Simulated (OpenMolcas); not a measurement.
**One shape, several levels: Li2 (lithium dimer)**

Wanted: a comparison of 6 runs (HF/6-31G, PBE/6-31G, SVWN5/6-31G, ACPF/6-31G, CISD/6-31G, CCSD(T)/6-31G) of Li2 (lithium dimer). 

Program for the calculation: OpenMolcas 26.06.

## (1) Starting point

Li2: 2 atoms, total charge 0, spin state singlet. SMILES: `[Li][Li]`. The Li1–Li2 distance was set to 4.009 Å, away from the relaxed value.

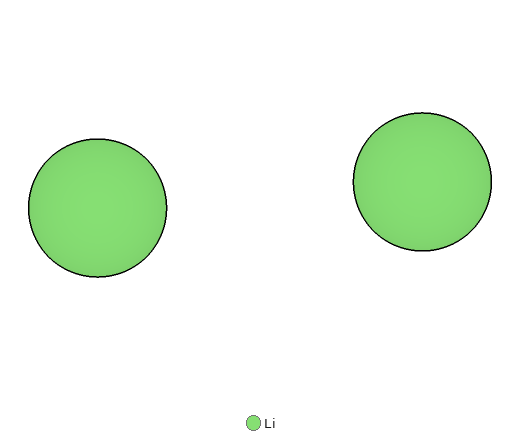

The structure, seen from a chosen angle (lithium green).

## (2) The energy at HF/6-31G (run 1)

calc.inp

```
>>> EXPORT MOLCAS_PRINT=2
&GATEWAY
BASLIB
$CurrDir
COORD
2
angstrom
Li       0.000000       0.000000      -1.336400
Li       0.000000       0.000000       2.672900
BASIS
6-31G
GROUP
NoSym
&SEWARD
&SCF
THRESHOLDS
1e-10 1e-07 1e-07 1e-05
PRORBITALS
1 1
```

The basis set 6-31G is read from a file made from the Basis Set Exchange's data (not shown).

Launch:

```console
$ export MOLCAS_MEM=1860
$ pymolcas calc.inp > calc.log
```

The program printed:

```text
--- Start Module: gateway ---
[...]
--- Stop Module: gateway /rc=_RC_ALL_IS_WELL_ ---
--- Start Module: seward ---
[...]
      Basis functions           18
--- Stop Module: seward /rc=_RC_ALL_IS_WELL_ ---
--- Start Module: scf ---
[...]
       Convergence after   8 Iterations
[...]
::    Total SCF energy                                -14.8466095118
[...]
      Total spin, S                                     0.0000000000
[...]
      Total electronic charge=    6.000000
      Total            charge=   -0.000000
[...]
      Dipole Moment (debye):
      Origin of the operator (angstrom)=    0.0000    0.0000    0.6682
                   X=  3.1171E-15               Y= -1.6428E-15               Z=  6.9375E-14           Total=  6.9465E-14
      Quadrupole Moment (debye*angstrom):
[...]
--- Stop Module: scf /rc=_RC_ALL_IS_WELL_ ---
[...]
```

Run time: 1.5 s. Hardware: 1 thread of Arm Neoverse V1, shared host; peak memory 0.37 GiB.

## (3) A single-point energy at PBE/6-31G (run 2)

calc.input

```
* Li2 Kohn-Sham DFT

&gateway
  baslib
  $CurrDir
  coord
  2
  angstrom
  Li       0.000000       0.000000      -1.336400
  Li       0.000000       0.000000       2.672900
  basis
  6-31G
  group
  NoSym

&seward
  gridinput
  Grid=UltraFine
  End of Grid

&scf
  ksdft
  PBE
  thresholds
  1e-10 1e-07 1e-07 1e-05
  prorbitals
  1 1
```

The basis set 6-31G is read from a file made from the Basis Set Exchange's data (not shown).

Launch:

```console
$ export MOLCAS_MEM=1860
$ pymolcas calc.input > calc.log
```

The program printed:

```text
--- Start Module: gateway ---
[...]
--- Stop Module: gateway /rc=_RC_ALL_IS_WELL_ ---
--- Start Module: seward ---
[...]
      Basis functions           18
--- Stop Module: seward /rc=_RC_ALL_IS_WELL_ ---
--- Start Module: scf ---
[...]
       Convergence after   8 Iterations
[...]
::    Total KS-DFT energy                             -14.9327949573
[...]
      Total spin, S                                     0.0000000000
[...]
      Total electronic charge=    6.000000
      Total            charge=   -0.000000
[...]
      Dipole Moment (debye):
      Origin of the operator (angstrom)=    0.0000    0.0000    0.6682
                   X= -2.0515E-15               Y=  2.0672E-15               Z=  3.3296E-07           Total=  3.3296E-07
      Quadrupole Moment (debye*angstrom):
[...]
--- Stop Module: scf /rc=_RC_ALL_IS_WELL_ ---
[...]
```

Run time: 2.5 s. Hardware: 1 thread of Arm Neoverse V1, shared host; peak memory 0.37 GiB.

## (4) The energy at SVWN5/6-31G (run 3)

calc.input

```
>>> EXPORT MOLCAS_PRINT=2

&GATEWAY
 BasLib=$CurrDir
 Coord
 2
 angstrom
 Li       0.000000       0.000000      -1.336400
 Li       0.000000       0.000000       2.672900
 Basis=6-31G
 Group=NoSym

&SEWARD
 GridInput
 Grid=UltraFine
 End of Grid

&SCF
 KSDFT=SVWN5
 Thresholds=1e-10 1e-07 1e-07 1e-05
 PrOrbitals=1 1
```

The basis set 6-31G is read from a file made from the Basis Set Exchange's data (not shown).

Launch:

```console
$ export MOLCAS_MEM=1860
$ pymolcas calc.input > calc.log
```

The program printed:

```text
--- Start Module: gateway ---
[...]
--- Stop Module: gateway /rc=_RC_ALL_IS_WELL_ ---
--- Start Module: seward ---
[...]
      Basis functions           18
--- Stop Module: seward /rc=_RC_ALL_IS_WELL_ ---
--- Start Module: scf ---
[...]
       Convergence after   8 Iterations
[...]
::    Total KS-DFT energy                             -14.6996461349
[...]
      Total spin, S                                     0.0000000000
[...]
      Total electronic charge=    6.000000
      Total            charge=   -0.000000
[...]
      Dipole Moment (debye):
      Origin of the operator (angstrom)=    0.0000    0.0000    0.6682
                   X=  4.9587E-16               Y=  1.5742E-15               Z=  1.9721E-07           Total=  1.9721E-07
      Quadrupole Moment (debye*angstrom):
[...]
--- Stop Module: scf /rc=_RC_ALL_IS_WELL_ ---
[...]
```

It took 2.4 s on 1 thread of Arm Neoverse V1, shared host; peak memory 0.37 GiB.

Runs 4 to 5 aren't shown in full; the table further down has their settings and results.

## (5) The energy at CCSD(T)/6-31G (run 6)

calc.inp

```
* Li2 CCSD(T)
>>> EXPORT MOLCAS_PRINT=2
&GATEWAY
BasLib
$CurrDir
Coord
2
angstrom
Li       0.000000       0.000000      -1.336400
Li       0.000000       0.000000       2.672900
Basis
6-31G
Group
NoSym
&SEWARD
&SCF
Thresholds
1e-10 1e-07 1e-07 1e-05
PrOrbitals
1 1
&RASSCF
FileOrb
$Project.ScfOrb
Spin
1
Nactel
0 0 0
Inactive
3
Ras2
0
OutOrbitals
Canonical
OrbListing
Nothing
&MOTRA
JobIph
Frozen
0
&CCSDT
CCT
Triples
2
Iterations
80
Accuracy
1e-08
Extrapolation
5 4
```

The basis set 6-31G is read from a file made from the Basis Set Exchange's data (not shown).

Launch:

```console
$ export MOLCAS_MEM=1860
$ pymolcas calc.inp > calc.log
```

The program printed:

```text
--- Start Module: gateway ---
[...]
--- Stop Module: gateway /rc=_RC_ALL_IS_WELL_ ---
[...]
      Basis functions           18
[...]
       Convergence after   8 Iterations
[...]
::    Total SCF energy                                -14.8466095118
[...]
      Total spin, S                                     0.0000000000
[...]
      Number of active orbitals                  0
[...]
      Spin quantum number                      0.0
[...]
      Active orbitals                            0
[...]
      Number of CSFs                             1
[...]
      Number of root(s) required                 1
[...]
      Convergence after  4 iterations
[...]
      Natural orbitals and occupation numbers for root  1
      ************************************************************************************************************************
      *                                                    Final results                                                     *
      ************************************************************************************************************************
[...]
::    RASSCF root number  1 Total energy:    -14.84660951
[...]
      Total electronic charge=    6.000000
      Total            charge=   -0.000000
[...]
      Dipole Moment (debye):
      Origin of the operator (angstrom)=    0.0000    0.0000    0.6682
                   X=  3.1171E-15               Y= -1.6428E-15               Z=  5.2644E-14           Total=  5.2762E-14
      Quadrupole Moment (debye*angstrom):
[...]
--- Start Module: motra ---
[...]
      *** WARNING: Default frozen orbitals is overwritten by user input.
      *** Default values:   2
[...]
--- Stop Module: motra /rc=_RC_ALL_IS_WELL_ ---
--- Start Module: ccsdt ---
[...]
      Convergence after                    15  Iterations
      Total energy (diff) :     -14.87751933       0.00000001
[...]
 METHOD                       : CCSD+T(CCSD)+<T3(1)WT1> = CCSD(T)
[...]
       CCSD     =       -14.8775193275551
[...]
--- Stop Module: ccsdt /rc=_RC_ALL_IS_WELL_ ---
[...]
```

Run time: 2.1 s. Hardware: 1 thread of Arm Neoverse V1, shared host; peak memory 0.37 GiB.

## (6) Overview of the runs

```csv
run,level,integration grid,frozen core orbitals,energy (Eh),dipole moment (D) of the reference,HOMO energy (eV),LUMO energy (eV),wall time
1,HF/6-31G,–,–,-14.846610,0.00,-4.20,-0.07,1.5 s
2,PBE/6-31G,UltraFine,–,-14.932795,0.00,-3.02,-2.25,2.5 s
3,SVWN5/6-31G,UltraFine,–,-14.699646,0.00,-3.00,-2.24,2.4 s
4,ACPF/6-31G,–,0,-14.881788,0.00,-4.20,-0.07,1.7 s
5,CISD/6-31G,–,0,-14.877480,0.00,-4.20,-0.07,1.7 s
6,CCSD(T)/6-31G,–,0,-14.877603,0.00,-4.20,-0.07,2.1 s
```

## (7) Summary of results

```
                                    quantity         value
                         run 6: total energy  -14.87760 Eh
   run 6: dipole moment (mean-field density)        0.00 D
  run 6: HOMO energy (Hartree–Fock orbitals)      -4.20 eV
  run 6: LUMO energy (Hartree–Fock orbitals)      -0.07 eV
run 6: HOMO–LUMO gap (Hartree–Fock orbitals)       4.13 eV
                   run 6: correlation energy     -31.0 mEh
                       run 6: (T) correction     -0.08 mEh
```

What this shows: Below the HF energy at the same shape and in the same basis (6-31G): ACPF -35.2 mEh; CISD -30.9 mEh; CCSD(T) -31.0 mEh. Over runs 1, 2, 3 the HOMO–LUMO gap runs from 0.76 eV (SVWN5/6-31G) to 4.13 eV (HF/6-31G). Exact exchange widens orbital gaps. Totals of different functionals can't be ranked against each other. All runs together took 12 s, the longest 2.5 s.
